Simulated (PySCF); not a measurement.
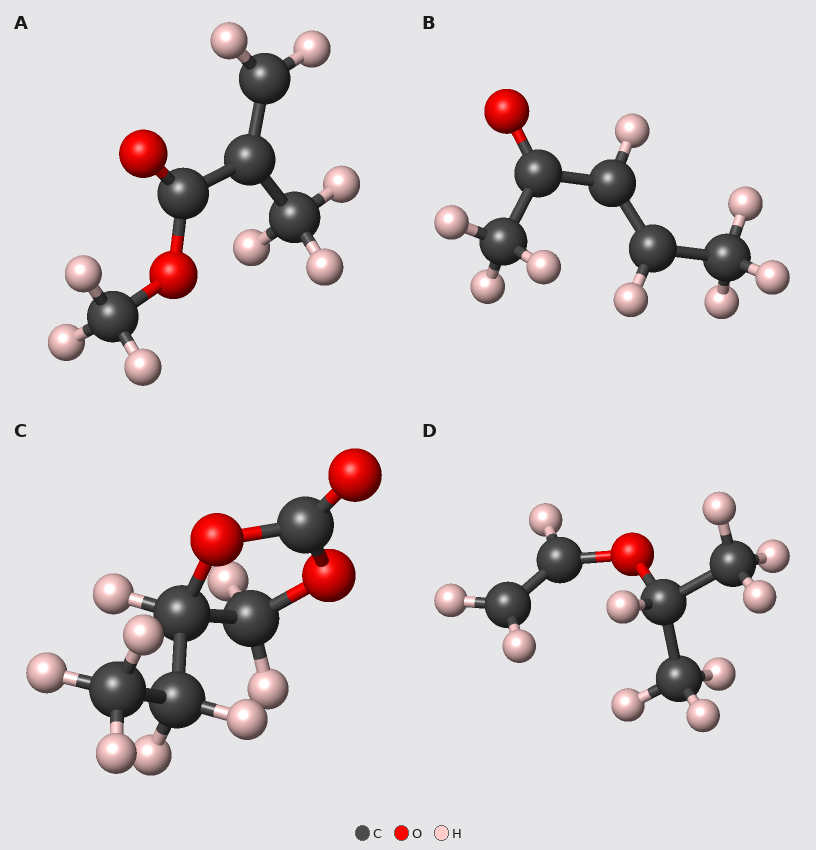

Source: calculation with PySCF.

### Which panel belongs to which SMILES?
(1) C/C=C/C(C)=O
(2) CC[C@@H]1COC(=O)O1
(3) C=COC(C)C
(4) C=C(C)C(=O)OC

A is (4), B is (1), C is (2), D is (3).

Cost: 4 timed runs behind this (inputs of 14 to 16 atoms) took 46 s to 2 min of wall time each, on one thread of Arm Neoverse V1 or Arm Neoverse V2 (where recorded). Some hosts were shared with other jobs.
